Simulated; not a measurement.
## Electronic structure of C₄H₁₀BrIn (InEt2Br) in real space

Input

```
crystal:
  periodic: [false, false, false]
  atoms:
    - {symbol: In, position_ang: [-0.022886, -0.039275, -0.002287]}
    - {symbol: C, position_ang: [2.095918, -0.411180, 0.263264]}
    - {symbol: C, position_ang: [2.426817, -1.812907, 0.754930]}
    - {symbol: H, position_ang: [2.486807, 0.367290, 0.939099]}
    - {symbol: H, position_ang: [2.549180, -0.215003, -0.724228]}
    - {symbol: H, position_ang: [3.517426, -1.975214, 0.795054]}
    - {symbol: H, position_ang: [2.033271, -1.998197, 1.766800]}
    - {symbol: H, position_ang: [1.997732, -2.588748, 0.102440]}
    - {symbol: C, position_ang: [-1.420146, 1.615037, -0.097194]}
    - {symbol: C, position_ang: [-2.715944, 1.296058, -0.828925]}
    - {symbol: H, position_ang: [-0.891204, 2.471467, -0.546989]}
    - {symbol: H, position_ang: [-1.611116, 1.891117, 0.954647]}
    - {symbol: H, position_ang: [-3.422679, 2.141755, -0.777069]}
    - {symbol: H, position_ang: [-2.544508, 1.080769, -1.895402]}
    - {symbol: H, position_ang: [-3.219691, 0.413529, -0.405659]}
    - {symbol: Br, position_ang: [-1.258985, -2.236517, -0.298461]}
basis:
  gaussian: {orbitals: def2-TZVP, initial_orbitals: start.molden}
hamiltonian: {xc: pbe0, dispersion: d4}
scf: {omitted_lower_state_checks: [starts]}
output: {orbitals: {seedname: orbitals}}
```

Run with:

```sh
dft run in.yaml --threads 2 --pin off --events-out ev --progress --plain --max-ram 22528MiB --backend cuda --devices 0, --max-vram 18GiB
```

Geometry: PBE0-D4/def2-SVP; core potentials replace the inner electrons of In.

The calculation used RKS PBE0-D4/def2-TZVP.

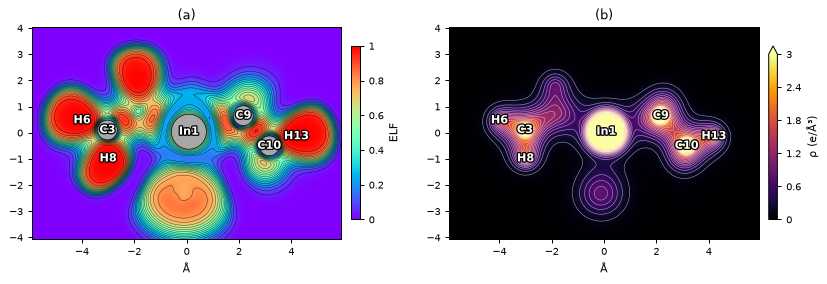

Figure 1. (a) electron localisation function; (b) electron density on the plane of atoms In1, C9 and C10. Grey discs cover the atomic cores in the ELF map.

Interpret the plot.

- The section cuts through In, C and H sites.
- C–C (1.52 Å): ρ at the midpoint is about 1.6 e/Å³; the ELF peaks at about 0.95 between the atoms; localised, covalent bonding.
- C–In (2.17 Å): ρ at the midpoint is about 0.67 e/Å³; the ELF peaks at about 0.90 in the valence shell of C, 0.7 Å from its nucleus, and drops to about 0.20 between the two atoms.
- C–H (1.10 Å): ρ is about 1.9 e/Å³ halfway; the ELF climbs to about 1 towards the hydrogen, as it does in any bond to H (a covalent bond by its length).
- The ELF also peaks beside Br16, away from the bonds: lone-pair regions.

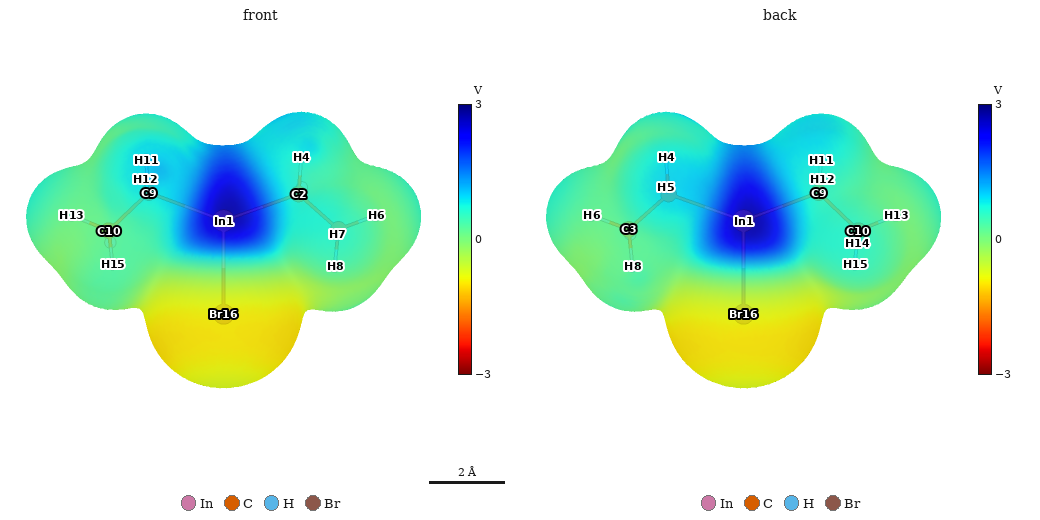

Figure 2. The electrostatic potential painted on the density surface at 0.002 e/bohr³, seen from the front and from behind; the colour scale runs from red (negative) to blue (positive).

Where is the surface potential most negative and most positive?

The most negative region (about −1.0 V) lies over Br16, the most positive (about +2.7 V) over In1.

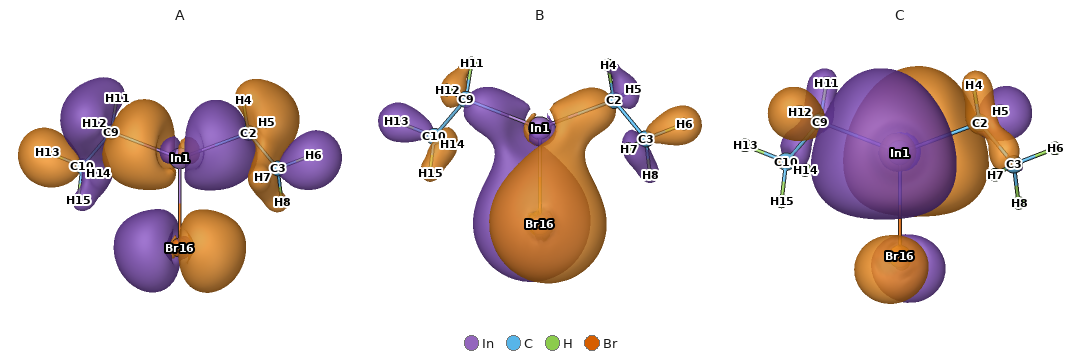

Figure 3. Three frontier orbitals at ±0.06 Å⁻³ᐟ² (orange and purple are the two phases), in no order.

Order the three orbitals by energy and name them.

B is the HOMO−1 (−7.71 eV). It lies mainly on Br16 (about 85 %) and In1 (about 10 %); largely a lone pair of Br16. A is the HOMO (−7.05 eV). By Hirshfeld shares it lies mainly on Br16 (about 25 %), C2 (about 20 %), C9 (about 20 %) and In1 (about 15 %). C is the LUMO (−1.28 eV). Its weight (Hirshfeld) is mainly on In1 (about 70 %) and Br16 (about 10 %).

What is the HOMO–LUMO gap?

5.77 eV between the orbital energies.

Time and hardware: the PBE0-D4/def2-TZVP single point behind this (16 atoms in its input) needed 1.7 s on one NVIDIA H100 GPU, with 2 threads of AMD EPYC 7R13. The host and GPU were shared, and the program was a development build.
